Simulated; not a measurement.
# Run report: BeBr$_{2}$, single-point calculation

System: BeBr$_{2}$ (P-3m1, 3 atoms in the cell).
Method: DFT, HSE06, plane waves, PAW.

The structure was built on a prototype by a generator. The geometry comes from this level: r2scan-rvv10.

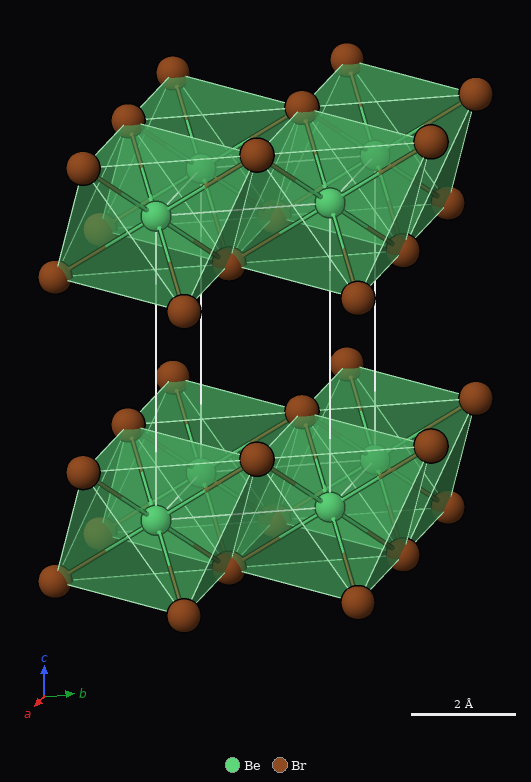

Fig. 1: The input geometry (polyhedral view of the cell of the calculation, seen slightly off an axis; polyhedra are completed across the faces of the cell).

**Input**
```yaml
crystal:
  lattice:
    - [3.4853279202, 0.0, 0.0]
    - [-1.7426639601, 3.0183825194, 0.0]
    - [0.0, 0.0, 6.0996845671]
  atoms:
    - { symbol: Be, position: [0.0, 0.0, 0.0] }
    - { symbol: Br, position: [0.3333333333, 0.6666666667, 0.2239918789] }
    - { symbol: Br, position: [0.6666666667, 0.3333333333, 0.7760081211] }
kpoints:
  mp_grid: { grid: [6, 6, 2] }
hamiltonian:
  xc: hse06
scf:
  occupations: { method: fixed }
  n_extra_bands: 4
  max_iter: 89
output:
  forces: true
  stress: true
  eigenvalues: true
total_charge: 1
```

Launched with:
```bash
dft run input.yaml --threads 4 --pin off --max-ram 3686MiB --backend cpu --events-out ev --progress --plain --runs-dir out
```

**What the program printed**
```
Error: inconsistent input (scf.occupations.method, magnetization): a σ = 0 step fill (method: fixed, or a smearing width below the step floor) cannot realise an odd electron count (15) without a locked total moment — the per-k integer fill puts the same N_el/2 bands in each spin channel; set magnetization.spin_polarized: true with magnetization.spin_locking.lock_magnetization: hard and an odd magnetization.initial_magnetization (the unpaired electron then fills one channel), or use a smearing method with a finite width, such as fermi_dirac
```

**Outcome**

| quantity | value |
| --- | --- |
| outcome | refused by the program |
| space group (tolerance 0.01 Å) | P-3m1 (164) |
| hardware | 4 CPU threads, shared host |

**What went wrong**

Some settings of this run were drawn to be unusual or wrong. The program refused the input: “inconsistent input (scf.occupations.method, magnetization): a σ = 0 step fill (method: fixed, or a smearing width below the step floor) cannot realise an odd electron count (15) without a locked total moment — the per-k integer fill puts the same N_el/2 bands in each spin channel …”

Time and hardware: the run behind this (3 atoms in its input) lasted 0.35 s of wall time on 4 threads (processor not recorded). The program was a development build.
